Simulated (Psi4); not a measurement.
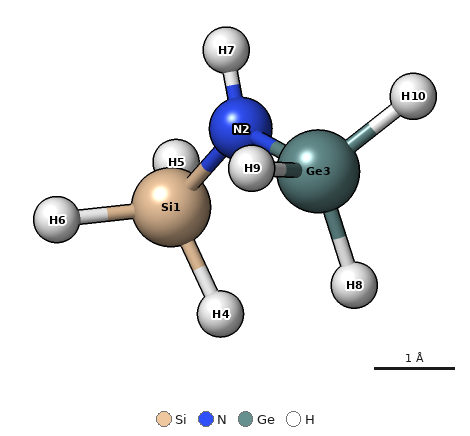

Figure 1. The structure (ball-and-stick view, seen at a tilt; atoms are numbered from 1 in the order of the input). Sticks mark near contacts.

Single-point calculation of GeSiNH7 (charge +1)

- system: GeSiNH7, charge +1, multiplicity 2
- method: B2PLYP/def2-SVP, UKS (Psi4 1.11)

The geometry is that of the parent species in another charge or spin state. The geometry comes from this level: PBE0-D4/def2-TZVP.

## The program's output
```
=> Loading Basis Set <=

    Name: DEF2-SVP
    Role: ORBITAL
    Keyword: BASIS

         ---------------------------------------------------------
                                   SCF
                              UKS Reference
                        1 Threads,   1525 MiB Core
         ---------------------------------------------------------

  ==> Geometry <==

    Molecular point group: c1
    Full point group: C1

    Geometry (in Angstrom), charge = 1, multiplicity = 2:

       Center              X                  Y                   Z               Mass
    ------------   -----------------  -----------------  -----------------  -----------------
         SI          -1.549632095672     0.775107610856    -1.330768345346    27.976926534650
         N            0.058567904328     0.572007610856    -0.760868345346    14.003074004430
         GE           0.617267904328    -0.422892389144     0.681031654654    73.921177761000
         H           -2.326532095672    -0.415592389144    -0.898068345346     1.007825032230
         H           -1.563032095672     0.880107610856    -2.815668345346     1.007825032230
         H           -2.238332095672     1.988707610856    -0.801268345346     1.007825032230
         H            0.756267904328     1.205807610856    -1.121668345346     1.007825032230
         H           -0.421732095672    -1.534492389144     0.877231654654     1.007825032230
         H            0.717067904328     0.433307610856     1.960431654654     1.007825032230
         H            2.004967904328    -1.004292389144     0.360731654654     1.007825032230

  Running in c1 symmetry.

  Rotational constants: A =      0.77308  B =      0.06744  C =      0.06492 [cm^-1]
  Rotational constants: A =  23176.22358  B =   2021.74707  C =   1946.32296 [MHz]
  Nuclear repulsion =  261.251374790645684

  Charge       = 1
  Multiplicity = 2
  Electrons    = 59
  Nalpha       = 30
  Nbeta        = 29

  ==> Algorithm <==

  SCF Algorithm Type is PK.
  DIIS enabled.
  MOM disabled.
  Fractional occupation disabled.
  Guess Type is SAD.
  Energy threshold   = 1.00e-09
  Density threshold  = 1.00e-08
  Integral threshold = 1.00e-12

  ==> Primary Basis <==

  Basis Set: DEF2-SVP
    Blend: DEF2-SVP
    Number of shells: 47
    Number of basis functions: 99
    Number of Cartesian functions: 104
    Spherical Harmonics?: true
    Max angular momentum: 2

  ==> DFT Potential <==

   => LibXC <=

    Version 7.1.2

   => Composite Functional: B2PLYP <=

    B2PLYP Double Hybrid Exchange-Correlation Functional

    Deriv               =              1
    GGA                 =           TRUE
    Meta                =          FALSE

    Exchange Hybrid     =           TRUE
    MP2 Hybrid          =           TRUE

   => Exchange Functionals <=

    0.4700     XC_GGA_X_B88

   => Exact (HF) Exchange <=

    0.5300               HF

   => Correlation Functionals <=

    0.7300     XC_GGA_C_LYP

   => MP2 Correlation <=

    0.2700       MP2

   => LibXC Density Thresholds  <==

    XC_GGA_C_LYP:  1.00E-14
    XC_GGA_X_B88:  1.00E-15

   => Molecular Quadrature <=

    Radial Scheme          =       TREUTLER
    Pruning Scheme         =           NONE
    Nuclear Scheme         =       TREUTLER

    Blocking Scheme        =         OCTREE
    BS radius alpha        =              1
    Pruning alpha          =              1
    Radial Points          =             99
    Spherical Points       =            590
    Total Points           =         552060
    Total Blocks           =           3922
    Max Points             =            256
    Max Functions          =             97
    Weights Tolerance      =       1.00E-15

  ==> Integral Setup <==

  Using in-core PK algorithm.
   Calculation information:
      Number of atoms:                  10
      Number of AO shells:              47
      Number of primitives:             95
      Number of atomic orbitals:       104
      Number of basis functions:        99

      Integral cutoff                 1.00e-12
      Number of threads:                 1

  Performing in-core PK
  Using 24507450 doubles for integral storage.
  We computed 554770 shell quartets total.
  Whereas there are 636756 unique shell quartets.

  ==> DiskJK: Disk-Based J/K Matrices <==

    J tasked:                  Yes
    K tasked:                  Yes
    wK tasked:                  No
    Memory [MiB]:              732
    Schwarz Cutoff:          1E-12

  Cached 33.4% of DFT collocation blocks in 0.385 [GiB].

  Minimum eigenvalue in the overlap matrix is 9.2023529486E-03.
  Reciprocal condition number of the overlap matrix is 1.8485059370E-03.
    Using symmetric orthogonalization.

  ==> Pre-Iterations <==

  SCF Guess: Superposition of Atomic Densities via on-the-fly atomic UHF (no occupation information).

   -------------------------
    Irrep   Nso     Nmo
   -------------------------
     A         99      99
   -------------------------
    Total      99      99
   -------------------------

  ==> Iterations <==

                        Total Energy        Delta E     RMS |[F,P]|

   @UKS iter SAD: -2420.49324802351066   -2.42049e+03   0.00000e+00
   @UKS iter   1: -2422.76884971244363   -2.27560e+00   2.28823e-02 DIIS/ADIIS
   @UKS iter   2: -2422.45093161582690    3.17918e-01   3.05812e-02 DIIS/ADIIS
   @UKS iter   3: -2423.99415275717729   -1.54322e+00   7.22876e-04 DIIS/ADIIS
   @UKS iter   4: -2423.99915461158344   -5.00185e-03   2.82997e-04 DIIS/ADIIS
   @UKS iter   5: -2424.00036246022091   -1.20785e-03   2.51381e-04 DIIS/ADIIS
   @UKS iter   6: -2424.00104143853423   -6.78978e-04   8.14359e-05 DIIS
   @UKS iter   7: -2424.00128202233191   -2.40584e-04   2.88877e-05 DIIS
   @UKS iter   8: -2424.00130817161335   -2.61493e-05   1.20545e-05 DIIS
   @UKS iter   9: -2424.00131250923641   -4.33762e-06   3.28179e-06 DIIS
   @UKS iter  10: -2424.00131275475496   -2.45519e-07   7.66740e-07 DIIS
   @UKS iter  11: -2424.00131276414641   -9.39144e-09   2.50184e-07 DIIS
   @UKS iter  12: -2424.00131276534830   -1.20190e-09   9.09478e-08 DIIS
   @UKS iter  13: -2424.00131276554384   -1.95541e-10   3.50865e-08 DIIS
   @UKS iter  14: -2424.00131276557977   -3.59250e-11   1.12628e-08 DIIS
   @UKS iter  15: -2424.00131276558159   -1.81899e-12   4.81799e-09 DIIS
  Energy and wave function converged.

  ==> Post-Iterations <==

   Electrons on quadrature grid:
      Nalpha   =   30.0000005178 ; deviation = 5.178e-07
      Nbeta    =   29.0000005471 ; deviation = 5.471e-07
      Ntotal   =   59.0000010649 ; deviation = 1.065e-06

   @Spin Contamination Metric:   1.232268375E-02
   @S^2 Expected:                7.500000000E-01
   @S^2 Observed:                7.623226838E-01
   @S   Expected:                5.000000000E-01
   @S   Observed:                5.000000000E-01

    Orbital Energies [Eh]
    ---------------------

    Alpha Occupied:

       1A   -401.641749     2A    -67.438342     3A    -50.966517
       4A    -45.320390     5A    -45.319283     6A    -45.319002
       7A    -15.164291     8A     -6.838404     9A     -5.853128
      10A     -4.933826    11A     -4.928915    12A     -4.928326
      13A     -4.112046    14A     -4.108998    15A     -4.108842
      16A     -1.615047    17A     -1.609473    18A     -1.608285
      19A     -1.603588    20A     -1.603473    21A     -1.276532
      22A     -0.879336    23A     -0.875888    24A     -0.753137
      25A     -0.732801    26A     -0.693751    27A     -0.601392
      28A     -0.600642    29A     -0.584846    30A     -0.582744

    Alpha Virtual:

      31A     -0.150968    32A     -0.094311    33A     -0.074098
      34A     -0.070530    35A     -0.066206    36A     -0.056790
      37A     -0.051605    38A     -0.037401    39A     -0.008463
      40A      0.082796    41A      0.127026    42A      0.156411
      43A      0.169489    44A      0.180856    45A      0.202758
      46A      0.214471    47A      0.227706    48A      0.249952
      49A      0.302592    50A      0.321807    51A      0.359654
      52A      0.374296    53A      0.403023    54A      0.425851
      55A      0.435991    56A      0.479831    57A      0.501818
      58A      0.552140    59A      0.661868    60A      0.705477
      61A      0.736037    62A      0.762327    63A      0.774723
      64A      0.804880    65A      0.808783    66A      0.828515
      67A      0.884851    68A      0.965103    69A      1.243132
      70A      1.278153    71A      1.288763    72A      1.375777
      73A      1.450258    74A      1.480527    75A      1.497879
      76A      1.531035    77A      1.589242    78A      1.628078
      79A      1.639392    80A      1.658928    81A      1.682339
      82A      1.752952    83A      1.801530    84A      1.807872
      85A      1.843266    86A      1.910584    87A      1.967814
      88A      2.086331    89A      2.108298    90A      2.132817
      91A      2.238657    92A      2.347509    93A      2.396258
      94A      2.444116    95A      2.511466    96A      2.636563
      97A      2.645411    98A      2.674054    99A      3.079619

    Beta Occupied:

       1A   -401.641953     2A    -67.438907     3A    -50.966364
       4A    -45.320294     5A    -45.319109     6A    -45.318977
       7A    -15.141999     8A     -6.838447     9A     -5.853890
      10A     -4.933879    11A     -4.928745    12A     -4.928315
      13A     -4.112947    14A     -4.109985    15A     -4.109402
      16A     -1.614713    17A     -1.608308    18A     -1.607696
      19A     -1.603525    20A     -1.603478    21A     -1.209506
      22A     -0.870393    23A     -0.863522    24A     -0.733404
      25A     -0.675800    26A     -0.612477    27A     -0.595975
      28A     -0.580364    29A     -0.578842

    Beta Virtual:

      30A     -0.352007    31A     -0.143688    32A     -0.091037
      33A     -0.072951    34A     -0.063964    35A     -0.057312
      36A     -0.048432    37A     -0.044402    38A     -0.033336
      39A     -0.003826    40A      0.086460    41A      0.129060
      42A      0.158049    43A      0.170411    44A      0.180560
      45A      0.206071    46A      0.215117    47A      0.231428
      48A      0.257635    49A      0.310250    50A      0.333680
      51A      0.368664    52A      0.375818    53A      0.403779
      54A      0.427188    55A      0.440209    56A      0.485840
      57A      0.502341    58A      0.562137    59A      0.706279
      60A      0.715982    61A      0.749176    62A      0.775829
      63A      0.796559    64A      0.817645    65A      0.827962
      66A      0.835039    67A      0.896777    68A      0.975159
      69A      1.263055    70A      1.285117    71A      1.297474
      72A      1.388939    73A      1.455171    74A      1.487853
      75A      1.507999    76A      1.537395    77A      1.596656
      78A      1.634356    79A      1.646124    80A      1.664724
      81A      1.687738    82A      1.758278    83A      1.805788
      84A      1.815126    85A      1.847890    86A      1.918907
      87A      1.988203    88A      2.097274    89A      2.120880
      90A      2.183797    91A      2.270560    92A      2.381669
      93A      2.413751    94A      2.449266    95A      2.543436
      96A      2.639103    97A      2.645778    98A      2.685686
      99A      3.094315

    Final Occupation by Irrep:
              A
    DOCC [    29 ]
    SOCC [     1 ]
    NA   [    30 ]
    NB   [    29 ]

  @UKS Final Energy: -2424.00131276558159

   => Energetics <=

    Nuclear Repulsion Energy =            261.2513747906456842
    One-Electron Energy =               -3881.3591954803432600
    Two-Electron Energy =                1248.1159995806588086
    DFT Exchange-Correlation Energy =     -52.0094916565429983
    Empirical Dispersion Energy =           0.0000000000000000
    VV10 Nonlocal Energy =                  0.0000000000000000
    Total Energy =                      -2424.0013127655820426

  UHF NO Occupations:
  HONO-2 :   28  A 1.9988486
  HONO-1 :   29  A 1.9967443
  HONO-0 :   30  A 1.0000000
  LUNO+0 :   31  A 0.0032557
  LUNO+1 :   32  A 0.0011514
  LUNO+2 :   33  A 0.0008343
  LUNO+3 :   34  A 0.0003460

Computation Completed

Properties will be evaluated at   0.000000,   0.000000,   0.000000 [a0]

Properties computed using the SCF density matrix

 Multipole Moments:

 ------------------------------------------------------------------------------------
     Multipole            Electronic (a.u.)      Nuclear  (a.u.)        Total (a.u.)
 ------------------------------------------------------------------------------------

 L = 1.  Multiply by 2.5417464519 to convert [e a0] to [Debye]
 Dipole X            :          8.5824690           -8.6995918           -0.1171229
 Dipole Y            :         -4.5178612            5.4359043            0.9180431
 Dipole Z            :          7.8687932           -8.6967100           -0.8279168
 Magnitude           :                                                    1.2417596

 ------------------------------------------------------------------------------------

	total time  =         42 seconds =       0.70 minutes

   => Loading Basis Set <=

    Name: (DEF2-SVP AUX)
    Role: RIFIT
    Keyword: DF_BASIS_MP2

	 --------------------------------------------------------
	                          DF-MP2
	      2nd-Order Density-Fitted Moller-Plesset Theory
	              UMP2 Wavefunction,   1 Threads

	 --------------------------------------------------------

	 --------------------------------------------------------
	                 NBF =    99, NAUX =   335
	 --------------------------------------------------------
	   CLASS    FOCC     OCC    AOCC    AVIR     VIR    FVIR
	   ALPHA      15      30      15      69      69       0
	    BETA      15      29      14      70      70       0
	 --------------------------------------------------------

	-----------------------------------------------------------
	 ==================> DF-MP2 Energies <====================
	-----------------------------------------------------------
	 Reference Energy          =   -2424.0013127655815879 [Eh]
	 Singles Energy            =      -0.0000000000000000 [Eh]
	 Same-Spin Energy          =      -0.1421121154477786 [Eh]
	 Opposite-Spin Energy      =      -0.4432383330438059 [Eh]
	 Correlation Energy        =      -0.5853504484915845 [Eh]
	 Total Energy              =   -2424.5866632140732690 [Eh]
	-----------------------------------------------------------
	 ================> DF-SCS-MP2 Energies <==================
	-----------------------------------------------------------
	 SCS Same-Spin Scale       =       0.3333333333333333 [-]
	 SCS Opposite-Spin Scale   =       1.2000000000000000 [-]
	 SCS Same-Spin Energy      =      -0.0473707051492595 [Eh]
	 SCS Opposite-Spin Energy  =      -0.5318859996525670 [Eh]
	 SCS Correlation Energy    =      -0.5792567048018266 [Eh]
	 SCS Total Energy          =   -2424.5805694703835798 [Eh]
	-----------------------------------------------------------

    B2PLYP Energy Summary
    ---------------------
    DFT Reference Energy                  = -2424.0013127655815879
    Scaled MP2 Correlation                =    -0.1580446210927278
    @Final double-hybrid DFT total energy = -2424.1593573866744009

	total time  =          1 seconds =       0.02 minutes
```

This output came from the following input.

## Input (geh7nsi_ase.py)
```python
import numpy as np
from ase.calculators.psi4 import Psi4
from ase.io import read

a = read('geh7nsi.xyz')
calc = Psi4(atoms=a, method='b2plyp', basis='def2-SVP', memory='1600MB', num_threads=1, charge=1, multiplicity=2, label='psi4-calc', reference='uks')
calc.psi4.set_options({'puream': True, 'e_convergence': 1e-09, 'd_convergence': 1e-08, 'scf_type': 'pk', 'dft_radial_points': 99, 'dft_spherical_points': 590, 'num_frozen_docc': 15, 'maxiter': 100})
a.calc = calc

print(f'energy: {a.get_potential_energy():.6f} eV')
```

## File geh7nsi.xyz
```
10
GeH7NSi
Si    -1.146800     0.522200    -0.945600
N      0.461400     0.319100    -0.375700
Ge     1.020100    -0.675800     1.066200
H     -1.923700    -0.668500    -0.512900
H     -1.160200     0.627200    -2.430500
H     -1.835500     1.735800    -0.416100
H      1.159100     0.952900    -0.736500
H     -0.018900    -1.787400     1.262400
H      1.119900     0.180400     2.345600
H      2.407800    -1.257200     0.745900
```

Launched with:
```bash
python geh7nsi_ase.py
```

## Results in brief

| quantity | value |
| --- | --- |
| outcome | converged |
| total energy | −2424.159357 hartree |
| SCF energy | −2424.001313 hartree |
| basis functions | 99 |
| ⟨S²⟩ | 0.762 |
| hardware | 1 thread of Intel Xeon (Sapphire Rapids), 32 GiB of memory available, shared host |
| wall time | 45 s |
| peak memory | 0.88 GiB |
